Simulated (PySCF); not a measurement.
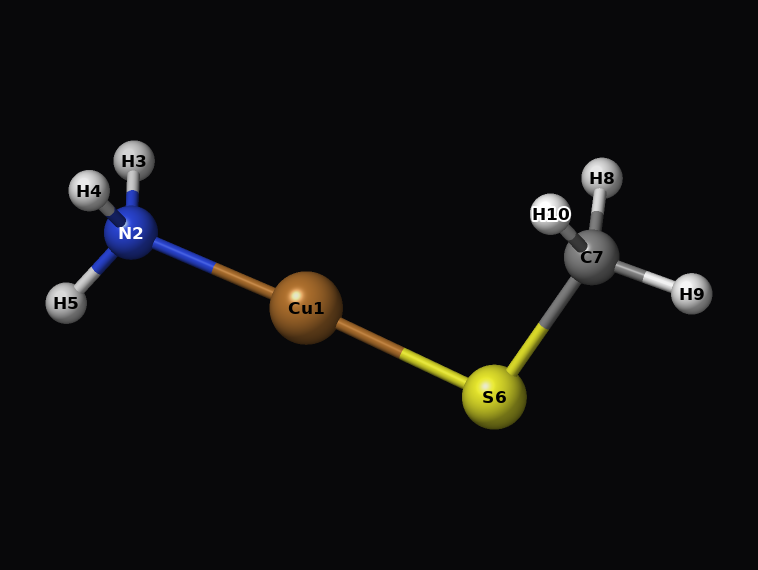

Charge 0, singlet. Computed geometry: PBE0-D3(BJ)/def2-SVP optimisation. No frequency run is at hand to confirm it as a minimum. Method: delta-SCF UKS SCAN, pcX-2 on the ionised atom (unc-x2c-TZVPall on a metal), pcseg-1 elsewhere, spin-free X2C (PySCF 2.14.0).

Give the core-electron binding energies (to vacuum; p and d levels without spin–orbit splitting) of Cu1 2p, N2 1s, S6 1s, S6 2p, C7 1s.

| atom | level | binding energy (eV) |
| --- | --- | --- |
| Cu1 | 2p | 944.6 |
| N2 | 1s | 407.8 |
| S6 | 1s | 2474.6 |
| S6 | 2p | 167.2 |
| C7 | 1s | 290.0 |

Run time: the PySCF run behind this (10 atoms in its input) took 77 s of wall time on one thread of Intel Xeon at 2.5 GHz, with a peak memory of 0.65 GiB. The host was shared, so the time is rough.
